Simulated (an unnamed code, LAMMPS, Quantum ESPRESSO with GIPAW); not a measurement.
# From local structure to NMR parameters in Si7B4K2Li2O22

The model is a borosilicate glass of 37 atoms, Si7B4K2Li2O22, relaxed by DFT.

```xyz
37
Lattice="8.0098 0.0436 0.1481 0.0436 7.9971 0.1225 0.1481 0.1225 7.6081" Properties=species:S:1:pos:R:3 pbc="T T T"
Si    0.2972    1.5509    5.9958
Si    6.2295    6.1088    3.9843
Si    6.8867    3.0010    3.7815
Si    0.4091    1.9352    1.3370
Si    3.3531    1.5909    5.3670
Si    5.7789    7.7511    6.5752
Si    2.4708    5.7197    2.0453
B     4.5273    1.5279    2.8981
B     4.8551    7.2298    1.6504
B     0.2393    7.1788    2.4117
B     2.8875    3.0873    1.6294
K     5.4181    4.2480    7.4410
K     1.7477    5.3101    5.9275
Li    3.1989    0.5765    0.5724
Li    3.9249    4.0653    4.0102
O     6.2518    4.4632    4.1757
O     0.9847    6.3558    1.6218
O     4.0507    2.9050    2.3060
O     2.6684    5.3578    3.5666
O     3.4573    6.7921    1.2894
O     2.5315    4.3108    1.1037
O     5.6843    6.9395    0.4260
O     2.0598    1.9850    1.3584
O     5.6261    6.5627    5.4427
O     5.7546    1.8772    3.6837
O     4.4163    0.7485    6.3899
O     7.7493    3.1577    2.3863
O     5.3244    6.3810    2.7151
O     7.7153    6.7557    3.7563
O     1.8386    1.0091    5.9094
O     3.5160    3.1554    5.6316
O     7.9945    0.5342    2.0697
O     7.9772    2.6804    4.9738
O     4.7692    0.6738    1.7651
O     7.2073    0.4072    6.1235
O     0.0632    2.3644    7.4164
O     3.5161    1.0504    3.8389
```

Atoms are numbered through the whole cell, in this order.

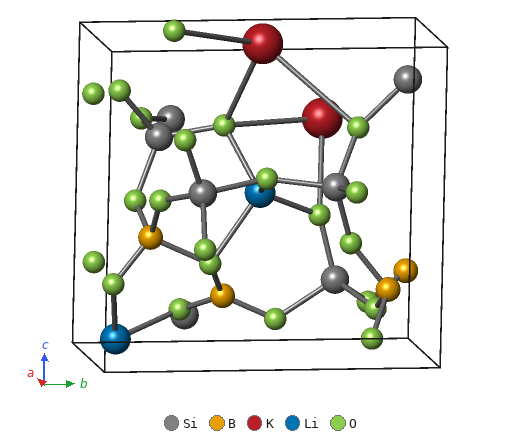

The relaxed model (silicon grey, boron orange, potassium red, lithium blue, oxygen green). Bonds to atoms that aren't drawn are left out.

```csv
atom,surroundings,mean bond (Å)
Li14,Li[4],1.981
Li15,Li[4],2.048
```

Q: Estimate the NMR parameters of these atoms (PBE; GIPAW shieldings, PAW field gradients).

Reference lines, from the same functional and files: 7Li: δ = (88.02 − σ), zero at aqueous Li+, fitted to 7 measured sites in Li2CO3, Li2O, Li2S, Li2Si2O5, Li3PO4, LiF and SrLi2SiO4, with a scatter of 0.56 ppm (standard error over the points kept). Those crystals were relaxed in atoms and cell by the unnamed code on the PAW set used for this model (soft_1). The σ that goes into the line is σ_iso plus the shape term of a spherical sample, 7.6 ppm here.

σ_iso holds no macroscopic shape term. C_Q is for 7Li.

```csv
atom,σ_iso (ppm),span (ppm),δ_iso (ppm),C_Q (MHz),η_Q
Li14,80.92,8.5,-0.47,-0.050,0.95
Li15,80.60,11.6,-0.15,-0.263,0.99
```

A cell this small, quenched at 100 K/ps, samples local units but gives no reliable shares of them. Strain and the lack of motion tend to raise the couplings of tetrahedral and modifier sites above measured ones. The response used a single k-point, (¼, ¼, ¼). In tests on three oxide cells of about 25 atoms that left errors of 1 to 3.5 ppm on Si and Al, under 1 ppm on B, Li and H and 5 to 12 ppm on O (r.m.s., against a shifted 2×2×2 mesh); other nuclei were not tested. Spans missed by up to 10 ppm on Si and Al and by tens of ppm on O, so none are given for anions. The reference line of 7Li has a scatter of 0.56 ppm.

Wall times in the study that this comes from, which may hold more runs than are used here (PBE, K2Li2Si7B4O22, 37 atoms), on shared hosts:

| program | run | k-mesh | cutoff | hardware | wall time |
| --- | --- | --- | --- | --- | --- |
| unnamed code | SCF and fields at the nuclei | 2×2×2 | 420 eV | 4 threads of Arm Neoverse V1 | 22 s |

Each time is that of one step. Some steps read the files of earlier runs, which need not all be listed here.

[Logs are printed without paths, hosts, clocks, repeated set-up lines and the standing remarks that a program may print on its own settings, such as how far it seeks lower states.]

[Hosts, paths, dates, database ids (printed as entryN), source tags and the programs' standing remarks are cut or masked in the printed files.]

[Where a shifted k mesh is named, it is that of the shielding runs; field gradients and relaxations by the unnamed code can have run on the unshifted mesh.]

[This study's Quantum ESPRESSO runs used a patched development version (8.0dev).]
